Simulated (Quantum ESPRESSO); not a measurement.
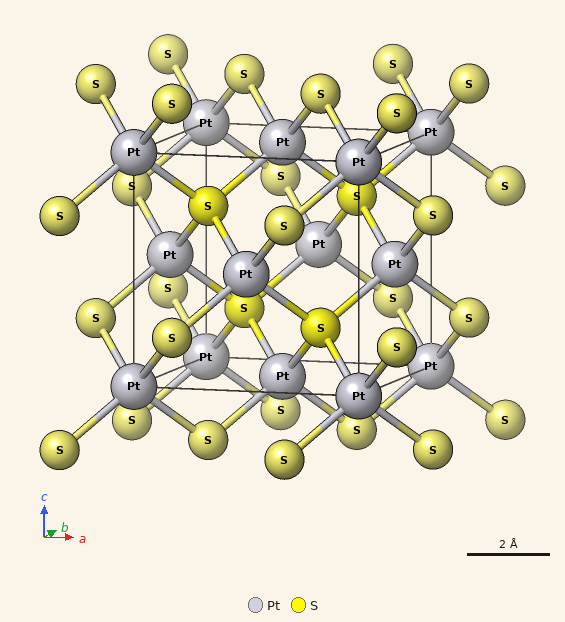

*The structure (ball-and-stick view of the cell 4 times as large as that of the calculation, set on its symmetry axes, seen slightly off an axis; neighbours outside the cell are drawn fainter). An atom can appear more than once, as a periodic image.*

Near neighbours in the periodic cell (some may lie outside the picture): Pt has 4 S at 2.51 Å; S has 4 Pt at 2.51 Å.

## PtS: single-point calculation (part 1 of 2)

PtS (F-43m, 2 atoms in the cell), computed with Kohn-Sham DFT of a periodic cell, PBE, DFT+U, GBRV 1.5 PBE, no spin polarisation (Quantum ESPRESSO 7.5).

The structure was built on a prototype by a generator; it need not be a known phase.

## Input
```
&CONTROL
  calculation = 'scf'
  prefix = 'pwscf'
  outdir = './tmp'
  pseudo_dir = './pseudo'
  tprnfor = .true.
  disk_io = 'nowf'
/
&SYSTEM
  ibrav = 0
  nat = 2
  ntyp = 2
  ecutwfc = 45
  ecutrho = 360
  nbnd = 21
  occupations = 'smearing'
  smearing = 'gaussian'
  degauss = 0.00367493
  nosym = .true.
  starting_ns_eigenvalue(1,1,1) = 0
  starting_ns_eigenvalue(2,1,1) = 1
  starting_ns_eigenvalue(3,1,1) = 1
  starting_ns_eigenvalue(4,1,1) = 1
  starting_ns_eigenvalue(5,1,1) = 1
/
&ELECTRONS
  conv_thr = 5d-07
  electron_maxstep = 100
  mixing_beta = 0.7
  mixing_ndim = 20
/
ATOMIC_SPECIES
Pt   195.0840 pt_pbe_v1.4.uspp.F.UPF
S     32.0600 s_pbe_v1.4.uspp.F.UPF
CELL_PARAMETERS angstrom
   0.0000000000    2.8954083300    2.8954083300
   2.8954083300    0.0000000000    2.8954083300
   2.8954083300    2.8954083300    0.0000000000
ATOMIC_POSITIONS crystal
Pt     0.0000000000    0.0000000000    0.0000000000
S      0.2500000000    0.2500000000    0.2500000000
K_POINTS automatic
5 5 5 0 0 0
HUBBARD {ortho-atomic}
U Pt-5d 6.0
```

Hardware: 2 threads of Arm Neoverse V2, 24 GiB of memory available, shared host.

Run as:
```bash
OMP_NUM_THREADS=1 mpirun -n 2 pw.x -nk 2 -in pw.in > pw.out
```

## What the program printed
```
This program is part of the open-source Quantum ESPRESSO suite
     for quantum simulation of materials; please cite
         "P. Giannozzi et al., J. Phys.:Condens. Matter 21 395502 (2009);
         "P. Giannozzi et al., J. Phys.:Condens. Matter 29 465901 (2017);
         "P. Giannozzi et al., J. Chem. Phys. 152 154105 (2020);
          URL
     in publications or presentations arising from this work. More details at

     K-points division:     npool     =       2
     Subspace diagonalization in iterative solution of the eigenvalue problem:
     a serial algorithm will be used

     G-vector sticks info
     --------------------
     sticks:   dense  smooth     PW     G-vecs:    dense   smooth      PW
     Sum        1495     745    235                37917    13371    2277

     Using Slab Decomposition

     bravais-lattice index     =            0
     lattice parameter (alat)  =       7.7379  a.u.
     unit-cell volume          =     327.6092 (a.u.)^3
     number of atoms/cell      =            2
     number of atomic types    =            2
     number of electrons       =        22.00
     number of Kohn-Sham states=           21
     kinetic-energy cutoff     =      45.0000  Ry
     charge density cutoff     =     360.0000  Ry
     scf convergence threshold =      5.0E-07
     mixing beta               =       0.7000
     number of iterations used =           20  plain     mixing
     Exchange-correlation=  SLA  PW   PBX  PBC
                           (   1   4   3   4   0   0   0)
     Hubbard projectors: ortho-atomic
     Hubbard parameters of DFT+U (Dudarev formulation) in eV:
     U(Pt-5d) =  6.0000

     Internal variables: lda_plus_u =T, lda_plus_u_kind = 0

     Internal variables: orbital_resolved =F, hub_pot_fix =F, apply_U = F

     celldm(1)=   7.737910  celldm(2)=   0.000000  celldm(3)=   0.000000
     celldm(4)=   0.000000  celldm(5)=   0.000000  celldm(6)=   0.000000

     crystal axes: (cart. coord. in units of alat)
               a(1) = (   0.000000   0.707107   0.707107 )
               a(2) = (   0.707107   0.000000   0.707107 )
               a(3) = (   0.707107   0.707107   0.000000 )

     reciprocal axes: (cart. coord. in units 2 pi/alat)
               b(1) = ( -0.707107  0.707107  0.707107 )
               b(2) = (  0.707107 -0.707107  0.707107 )
               b(3) = (  0.707107  0.707107 -0.707107 )

     PseudoPot. # 1 for Pt read from file:
     pt_pbe_v1.4.uspp.F.UPF
     Pseudo is Ultrasoft + core correction, Zval = 16.0
     Generated by new atomic code, or converted to UPF format
     Using radial grid of  985 points,  6 beta functions with:
                l(1) =   0
                l(2) =   0
                l(3) =   1
                l(4) =   1
                l(5) =   2
                l(6) =   2
     Q(r) pseudized with  8 coefficients,  rinner =    1.300   1.300   1.300
                                                       1.300   1.300

     PseudoPot. # 2 for S  read from file:
     s_pbe_v1.4.uspp.F.UPF
     Pseudo is Ultrasoft + core correction, Zval =  6.0
     Generated by new atomic code, or converted to UPF format
     Using radial grid of  907 points,  6 beta functions with:
                l(1) =   0
                l(2) =   0
                l(3) =   1
                l(4) =   1
                l(5) =   2
                l(6) =   2
     Q(r) pseudized with  8 coefficients,  rinner =    1.300   1.300   1.300
                                                       1.300   1.300

     atomic species   valence    mass     pseudopotential
     Pt               16.00   195.08400     Pt( 1.00)
     S                 6.00    32.06000     S ( 1.00)

     No symmetry found

   Cartesian axes

     site n.     atom                  positions (alat units)
         1        Pt     tau(   1) = (   0.0000000   0.0000000   0.0000000  )
         2        S      tau(   2) = (   0.3535534   0.3535534   0.3535534  )

     number of k points=    63  Gaussian smearing, width (Ry)=  0.0037
                       cart. coord. in units 2pi/alat
        k(    1) = (   0.0000000   0.0000000   0.0000000), wk =   0.0160000
        k(    2) = (   0.1414214   0.1414214  -0.1414214), wk =   0.0320000
        k(    3) = (   0.2828427   0.2828427  -0.2828427), wk =   0.0320000
        k(    4) = (   0.1414214  -0.1414214   0.1414214), wk =   0.0320000
        k(    5) = (   0.2828427  -0.0000000   0.0000000), wk =   0.0320000
        k(    6) = (   0.4242641   0.1414214  -0.1414214), wk =   0.0320000
        k(    7) = (  -0.1414214  -0.4242641   0.4242641), wk =   0.0320000
        k(    8) = (   0.0000000  -0.2828427   0.2828427), wk =   0.0320000
        k(    9) = (   0.2828427  -0.2828427   0.2828427), wk =   0.0320000
        k(   10) = (   0.4242641  -0.1414214   0.1414214), wk =   0.0320000
        k(   11) = (   0.5656854  -0.0000000   0.0000000), wk =   0.0320000
        k(   12) = (   0.0000000  -0.5656854   0.5656854), wk =   0.0320000
        k(   13) = (   0.1414214  -0.4242641   0.4242641), wk =   0.0320000
        k(   14) = (  -0.1414214   0.1414214   0.1414214), wk =   0.0320000
        k(   15) = (  -0.0000000   0.2828427   0.0000000), wk =   0.0320000
        k(   16) = (   0.1414214   0.4242641  -0.1414214), wk =   0.0320000
        k(   17) = (  -0.4242641  -0.1414214   0.4242641), wk =   0.0320000
        k(   18) = (  -0.2828427   0.0000000   0.2828427), wk =   0.0320000
        k(   19) = (   0.0000000  -0.0000000   0.2828427), wk =   0.0320000
        k(   20) = (   0.1414214   0.1414214   0.1414214), wk =   0.0320000
        k(   21) = (   0.2828427   0.2828427   0.0000000), wk =   0.0320000
        k(   22) = (  -0.2828427  -0.2828427   0.5656854), wk =   0.0320000
        k(   23) = (  -0.1414214  -0.1414214   0.4242641), wk =   0.0320000
        k(   24) = (   0.1414214  -0.1414214   0.4242641), wk =   0.0320000
        k(   25) = (   0.2828427  -0.0000000   0.2828427), wk =   0.0320000
        k(   26) = (   0.4242641   0.1414214   0.1414214), wk =   0.0320000
        k(   27) = (  -0.1414214  -0.4242641   0.7071068), wk =   0.0320000
        k(   28) = (   0.0000000  -0.2828427   0.5656854), wk =   0.0320000
        k(   29) = (  -0.4242641   0.4242641  -0.1414214), wk =   0.0320000
        k(   30) = (  -0.2828427   0.5656854  -0.2828427), wk =   0.0320000
        k(   31) = (  -0.1414214   0.7071068  -0.4242641), wk =   0.0320000
        k(   32) = (  -0.7071068   0.1414214   0.1414214), wk =   0.0320000
        k(   33) = (  -0.5656854   0.2828427  -0.0000000), wk =   0.0320000
        k(   34) = (  -0.2828427   0.2828427   0.0000000), wk =   0.0320000
        k(   35) = (  -0.1414214   0.4242641  -0.1414214), wk =   0.0320000
        k(   36) = (   0.0000000   0.5656854  -0.2828427), wk =   0.0320000
        k(   37) = (  -0.5656854  -0.0000000   0.2828427), wk =   0.0320000
        k(   38) = (  -0.4242641   0.1414214   0.1414214), wk =   0.0320000
        k(   39) = (  -0.2828427   0.2828427   0.2828427), wk =   0.0320000
        k(   40) = (  -0.1414214   0.4242641   0.1414214), wk =   0.0320000
        k(   41) = (  -0.0000000   0.5656854   0.0000000), wk =   0.0320000
        k(   42) = (  -0.5656854   0.0000000   0.5656854), wk =   0.0320000
        k(   43) = (  -0.4242641   0.1414214   0.4242641), wk =   0.0320000
        k(   44) = (  -0.1414214   0.1414214   0.4242641), wk =   0.0320000
        k(   45) = (   0.0000000   0.2828427   0.2828427), wk =   0.0320000
        k(   46) = (   0.1414214   0.4242641   0.1414214), wk =   0.0320000
        k(   47) = (  -0.4242641  -0.1414214   0.7071068), wk =   0.0320000
        k(   48) = (  -0.2828427   0.0000000   0.5656854), wk =   0.0320000
        k(   49) = (   0.0000000  -0.0000000   0.5656854), wk =   0.0320000
        k(   50) = (   0.1414214   0.1414214   0.4242641), wk =   0.0320000
        k(   51) = (   0.2828427   0.2828427   0.2828427), wk =   0.0320000
        k(   52) = (  -0.2828427  -0.2828427   0.8485281), wk =   0.0320000
        k(   53) = (  -0.1414214  -0.1414214   0.7071068), wk =   0.0320000
        k(   54) = (  -0.5656854   0.5656854  -0.0000000), wk =   0.0320000
        k(   55) = (  -0.4242641   0.7071068  -0.1414214), wk =   0.0320000
        k(   56) = (  -0.2828427   0.8485281  -0.2828427), wk =   0.0320000
        k(   57) = (  -0.8485281   0.2828427   0.2828427), wk =   0.0320000
        k(   58) = (  -0.7071068   0.4242641   0.1414214), wk =   0.0320000
        k(   59) = (  -0.4242641   0.4242641   0.1414214), wk =   0.0320000
        k(   60) = (  -0.2828427   0.5656854   0.0000000), wk =   0.0320000
        k(   61) = (  -0.1414214   0.7071068  -0.1414214), wk =   0.0320000
        k(   62) = (  -0.7071068   0.1414214   0.4242641), wk =   0.0320000
        k(   63) = (  -0.5656854   0.2828427   0.2828427), wk =   0.0320000

     Dense  grid:    37917 G-vectors     FFT dimensions: (  48,  48,  48)

     Smooth grid:    13371 G-vectors     FFT dimensions: (  36,  36,  36)

     Check: negative core charge=   -0.000001

     Initial potential from superposition of free atoms

     starting charge      21.5000, renormalised to      22.0000

     negative rho (up, down):  1.845E-01 0.000E+00

     STARTING HUBBARD OCCUPATIONS:

     =================== HUBBARD OCCUPATIONS ===================
     ------------------------ ATOM    1 ------------------------
     Tr[ns(  1)] =   9.50000
     eigenvalues:
       0.950  0.950  0.950  0.950  0.950
     eigenvectors (columns):
       1.000  0.000  0.000  0.000  0.000
       0.000  1.000  0.000  0.000  0.000
       0.000  0.000  1.000  0.000  0.000
       0.000  0.000  0.000  1.000  0.000
       0.000  0.000  0.000  0.000  1.000
     occupation matrix ns (before diag.):
       0.950  0.000  0.000  0.000  0.000
       0.000  0.950  0.000  0.000  0.000
       0.000  0.000  0.950  0.000  0.000
       0.000  0.000  0.000  0.950  0.000
       0.000  0.000  0.000  0.000  0.950

     Number of occupied Hubbard levels =    9.5000

     Atomic wfc used for Hubbard projectors are orthogonalized

     Starting wfcs are   16 randomized atomic wfcs +    5 random wfcs

     Self-consistent Calculation

     iteration #  1     ecut=    45.00 Ry     beta= 0.70
     Davidson diagonalization with overlap
     ethr =  1.00E-02,  avg # of iterations =  5.6

     =================== HUBBARD OCCUPATIONS ===================
     ------------------------ ATOM    1 ------------------------
     Tr[ns(  1)] =   8.46454
     eigenvalues:
       0.798  0.798  0.798  0.919  0.919
     eigenvectors (columns):
       0.000 -0.000  0.000 -0.257  0.966
       0.289  0.610 -0.738 -0.000  0.000
       0.764  0.318  0.562  0.000 -0.000
      -0.000 -0.000 -0.000  0.966  0.257
      -0.577  0.726  0.374  0.000  0.000
     occupation matrix ns (before diag.):
       0.919  0.000 -0.000  0.000  0.000
       0.000  0.798 -0.000 -0.000 -0.000
      -0.000 -0.000  0.798  0.000  0.000
       0.000 -0.000  0.000  0.919  0.000
       0.000 -0.000  0.000  0.000  0.798

     Number of occupied Hubbard levels =    8.4645

     WARNING!!! Modifying starting ns matrices according to input values

     =================== HUBBARD OCCUPATIONS ===================
     ------------------------ ATOM    1 ------------------------
     Tr[ns(  1)] =   8.00000
     eigenvalues:
       0.000  1.000  1.000  1.000  1.000
     eigenvectors (columns):
       0.000 -0.034  0.043  0.996  0.076
       0.289 -0.823  0.143  0.001 -0.467
       0.764  0.404  0.496 -0.001 -0.087
      -0.000  0.378 -0.450  0.094 -0.804
      -0.577  0.122  0.728  0.000 -0.350
     occupation matrix ns (before diag.):
       1.000 -0.000 -0.000  0.000  0.000
      -0.000  0.917 -0.221  0.000  0.167
      -0.000 -0.221  0.417  0.000  0.441
       0.000  0.000  0.000  1.000 -0.000
       0.000  0.167  0.441 -0.000  0.667

     Number of occupied Hubbard levels =    8.0000

     negative rho (up, down):  1.706E-01 0.000E+00

     total energy              =    -234.48482227 Ry
     estimated scf accuracy    <       0.82878667 Ry

     iteration #  2     ecut=    45.00 Ry     beta= 0.70
     Davidson diagonalization with overlap
     ethr =  3.77E-03,  avg # of iterations =  2.0

     negative rho (up, down):  1.749E-01 0.000E+00

     total energy              =    -234.24812084 Ry
     estimated scf accuracy    <       1.46041699 Ry

     iteration #  3     ecut=    45.00 Ry     beta= 0.70
     Davidson diagonalization with overlap
     ethr =  3.77E-03,  avg # of iterations =  1.8

     negative rho (up, down):  1.749E-01 0.000E+00

     total energy              =    -234.45765367 Ry
     estimated scf accuracy    <       0.10824984 Ry

     iteration #  4     ecut=    45.00 Ry     beta= 0.70
     Davidson diagonalization with overlap
     ethr =  4.92E-04,  avg # of iterations =  1.0

     negative rho (up, down):  1.751E-01 0.000E+00

     total energy              =    -234.51420254 Ry
     estimated scf accuracy    <       0.04817288 Ry

     iteration #  5     ecut=    45.00 Ry     beta= 0.70
     Davidson diagonalization with overlap
     ethr =  2.19E-04,  avg # of iterations =  1.0

     negative rho (up, down):  1.751E-01 0.000E+00

     total energy              =    -234.52607615 Ry
     estimated scf accuracy    <       0.13103386 Ry

     iteration #  6     ecut=    45.00 Ry     beta= 0.70
     Davidson diagonalization with overlap
     ethr =  2.19E-04,  avg # of iterations =  1.0

     negative rho (up, down):  1.752E-01 0.000E+00

     total energy              =    -234.53922192 Ry
     estimated scf accuracy    <       0.01672681 Ry

     iteration #  7     ecut=    45.00 Ry     beta= 0.70
     Davidson diagonalization with overlap
     ethr =  7.60E-05,  avg # of iterations =  2.5

     negative rho (up, down):  1.753E-01 0.000E+00

     total energy              =    -234.55283694 Ry
     estimated scf accuracy    <       0.00130375 Ry

     iteration #  8     ecut=    45.00 Ry     beta= 0.70
     Davidson diagonalization with overlap
     ethr =  5.93E-06,  avg # of iterations =  3.0

     negative rho (up, down):  1.756E-01 0.000E+00

     total energy              =    -234.55286218 Ry
     estimated scf accuracy    <       0.00042933 Ry

     iteration #  9     ecut=    45.00 Ry     beta= 0.70
     Davidson diagonalization with overlap
     ethr =  1.95E-06,  avg # of iterations =  2.0

     negative rho (up, down):  1.757E-01 0.000E+00

     total energy              =    -234.55294820 Ry
     estimated scf accuracy    <       0.00012772 Ry

     iteration # 10     ecut=    45.00 Ry     beta= 0.70
     Davidson diagonalization with overlap
     ethr =  5.81E-07,  avg # of iterations =  1.0

     negative rho (up, down):  1.756E-01 0.000E+00

     total energy              =    -234.55296531 Ry
     estimated scf accuracy    <       0.00001005 Ry

     iteration # 11     ecut=    45.00 Ry     beta= 0.70
     Davidson diagonalization with overlap
     ethr =  4.57E-08,  avg # of iterations =  1.7

     negative rho (up, down):  1.756E-01 0.000E+00

     total energy              =    -234.55296660 Ry
     estimated scf accuracy    <       0.00000185 Ry

     iteration # 12     ecut=    45.00 Ry     beta= 0.70
     Davidson diagonalization with overlap
     ethr =  8.41E-09,  avg # of iterations =  2.0

     negative rho (up, down):  1.756E-01 0.000E+00

     End of self-consistent calculation

     =================== HUBBARD OCCUPATIONS ===================
     ------------------------ ATOM    1 ------------------------
     Tr[ns(  1)] =   9.09158
     eigenvalues:
       0.868  0.869  0.869  0.970  0.970
     eigenvectors (columns):
      -0.000 -0.000 -0.000  0.472  0.882
      -0.236  0.720 -0.653 -0.000  0.000
       0.956  0.052 -0.288  0.000  0.000
       0.000 -0.000  0.000 -0.882  0.472
       0.173  0.692  0.701  0.000  0.000
     occupation matrix ns (before diag.):
       0.970  0.000  0.000  0.000  0.000
       0.000  0.869  0.000  0.000 -0.000
       0.000  0.000  0.868 -0.000 -0.000
       0.000  0.000 -0.000  0.970 -0.000
       0.000 -0.000 -0.000 -0.000  0.869

     Number of occupied Hubbard levels =    9.0916

          k = 0.0000 0.0000 0.0000 (  1687 PWs)   bands (ev):

   -43.1156 -43.1153 -43.1128  -5.9322   2.0983   2.0993   2.1028   3.6557
     3.6568   8.7317   9.0410   9.0412   9.0428  14.9709  14.9711  14.9720
    19.8080  20.2720  20.2723  22.1451  22.1453

          k = 0.1414 0.1414-0.1414 (  1669 PWs)   bands (ev):

   -43.1167 -43.1155 -43.1132  -5.8037   2.1037   2.2163   2.2198   3.6680
     3.6693   7.3261   8.6592   8.6606  10.0866  14.2243  15.4059  15.4064
    19.5043  19.5046  20.1996  22.7796  23.9397

          k = 0.2828 0.2828-0.2828 (  1673 PWs)   bands (ev):
```

Timing: the PBE+U single point behind this (2 atoms in its input) took 23 s (wall time) on 2 MPI ranks of Arm Neoverse V2. The machine was shared with other jobs, which can slow a run.
